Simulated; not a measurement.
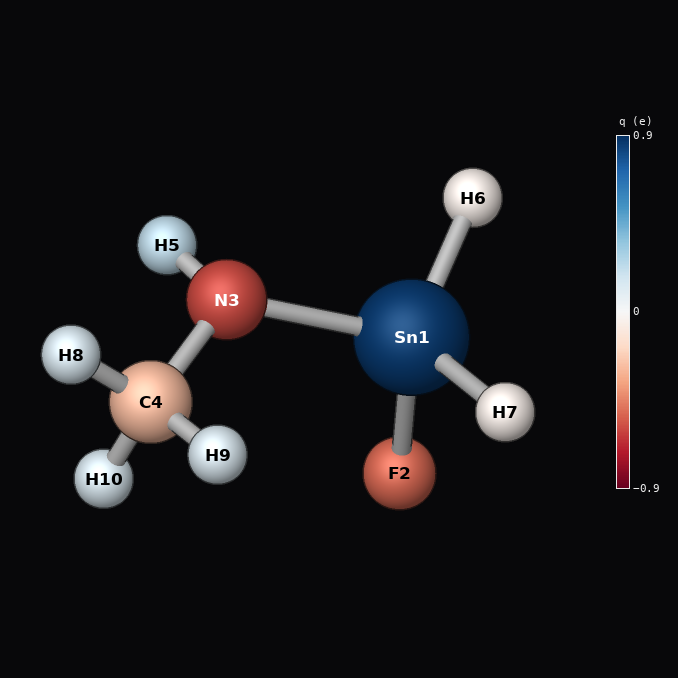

Atoms are coloured by their Mulliken charges. Computed geometry: PBE0-D4/def2-TZVP optimisation. Properties computed with RKS PBE0-D4/def2-TZVP, core potentials on Sn.

Give the Mulliken charges atom by atom.

```json
{"atom": "Sn1", "value (e)": "0.86"}
{"atom": "F2", "value (e)": "−0.51"}
{"atom": "N3", "value (e)": "−0.59"}
{"atom": "C4", "value (e)": "−0.28"}
{"atom": "H5", "value (e)": "0.22"}
{"atom": "H6", "value (e)": "−0.05"}
{"atom": "H7", "value (e)": "−0.05"}
{"atom": "H8", "value (e)": "0.13"}
{"atom": "H9", "value (e)": "0.12"}
{"atom": "H10", "value (e)": "0.13"}
```

Mulliken values depend strongly on the basis set and can even reverse the polarity of a bond.

Time and hardware: the PBE0-D4/def2-TZVP vibrational analysis behind this (10 atoms in its input) took 1.8 min on 4 threads of Arm Neoverse V2. The host was shared, so the time is rough. The program was a development build.
